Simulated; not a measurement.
```xyz
20

Ru    0.4413   -0.2017   -1.0951
C    -0.6814    0.0263    1.0403
C    -2.1706    0.1008    1.0547
C     0.1052   -1.1774    1.0375
C     1.4710   -0.8120    1.1147
C     1.5488    0.6197    1.2238
C     0.2402    1.1266    1.1152
H    -2.5254    1.0792    0.6972
H    -2.5563   -0.0408    2.0797
H    -2.5942   -0.6861    0.4138
H    -0.2951   -2.1893    0.9755
H     2.3161   -1.5021    1.1405
H     2.4665    1.2077    1.2609
H    -0.0457    2.1800    1.1214
C     2.2326    0.1145   -1.6634
O     3.2647    0.1807   -2.1811
C    -0.1127    0.9494   -2.4062
O    -0.4961    1.7062   -3.1950
O    -1.0783   -1.4409   -1.4514
H    -1.5308   -1.2409   -2.2830
```

Geometry: r2SCAN-D4/def2-SVP; core potentials replace the inner electrons of Ru.

All numbers below come from an electronic-structure code, UKS PBE0-D4/def2-TZVP.

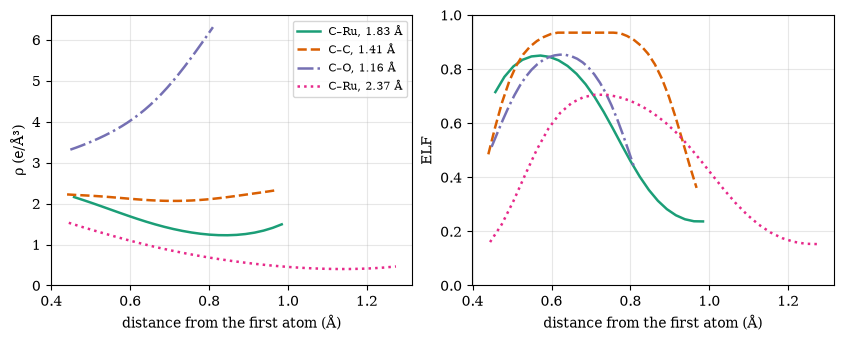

C2HO3Ru···C6H7 (Ru(C5H4Me)(CO)2(OH)) (triplet). Electron density and ELF along straight lines between neighbouring atoms. The curves leave out the atomic cores.

**Compare the contacts.**

C–Ru (1.83 Å): ρ is about 1.3 e/Å³ halfway; the ELF peaks at about 0.85 in the valence shell of C, 0.6 Å from its nucleus, and is about 0.25 at the midpoint.
C–C (1.41 Å): the density is about 2.1 e/Å³ at the midpoint; the ELF peaks at about 0.95 between the atoms; localised, covalent bonding.
C–O (1.16 Å): ρ at the midpoint is about 3.9 e/Å³; the ELF peaks at about 0.85 between the atoms; a multiple bond.
C4···Ru1 (2.37 Å): the density falls to about 0.4 e/Å³ on the way; the ELF peaks at about 0.70 in the valence shell of C, 0.7 Å from its nucleus, and is about 0.20 at the midpoint.

The PBE0-D4/def2-TZVP single point behind this (20 atoms in its input) needed 43 s (wall time) on 4 threads of Arm Neoverse V2. Launch command: `dft run in.yaml --threads 4 --pin off --events-out ev --progress --plain --max-ram 6963MiB`. The host was shared with other jobs. The program was a development build.
